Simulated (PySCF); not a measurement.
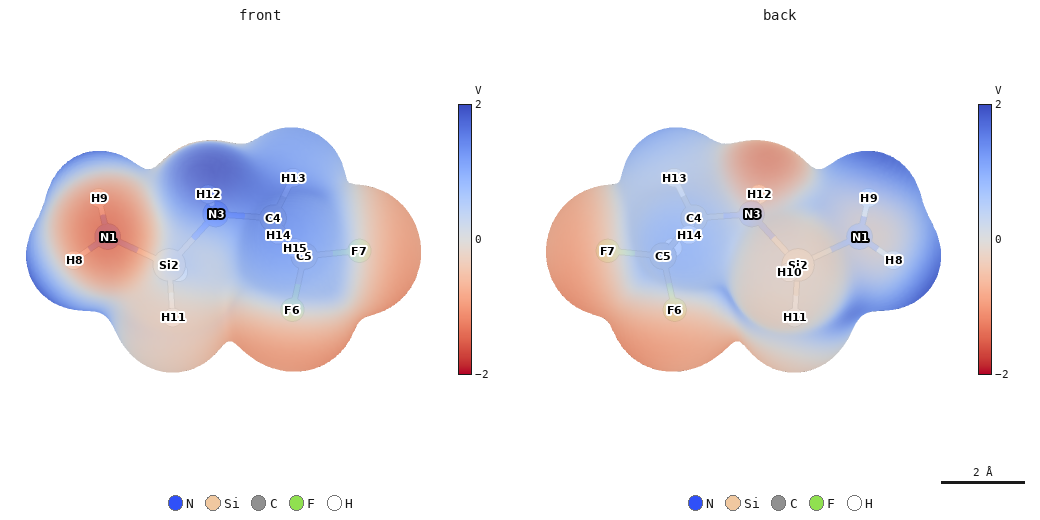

*C$_{2}$H$_{8}$F$_{2}$N$_{2}$Si (SMILES N[SiH2]NCC(F)F). The molecular electrostatic potential painted on the density surface at 0.002 e/bohr³, seen from the front and from behind; red is negative and blue positive.*

Geometry: GFN2-xTB.

Level of theory: PBE0/pcSseg-1, SCF density, gas phase, non-relativistic in PySCF.

```xyz
15

N     2.7004    0.5802   -0.0769
Si    1.3219   -0.3997   -0.4084
N     0.1422    0.2845    0.6556
C    -1.1780   -0.2483    0.7742
C    -2.1012    0.1527   -0.3802
F    -1.7860   -0.5178   -1.5144
F    -3.3891   -0.1688   -0.0997
H     3.5202    0.4201   -0.6373
H     2.9719    0.7027    0.8856
H     1.3682   -1.8138   -0.0159
H     1.1003   -0.2534   -1.8472
H     0.1613    1.2879    0.7611
H    -1.6556    0.0909    1.7011
H    -1.1176   -1.3384    0.7891
H    -2.0634    1.2291   -0.6088
```

> Which sites attract a positive test charge, and which a negative one?

A positive charge is drawn to the negative regions and a negative charge to the positive ones. The most negative region (about −1.3 V) lies over N1, the most positive (about +1.7 V) over H8 and H12. N1 is a likely acceptor of a hydrogen bond.

Time and hardware: the PBE0/pcSseg-1 NMR shielding run behind this (15 atoms in its input) took 18 s on one thread of Intel Xeon 6975P-C, with a peak memory of 0.74 GiB. The host was shared with other jobs.
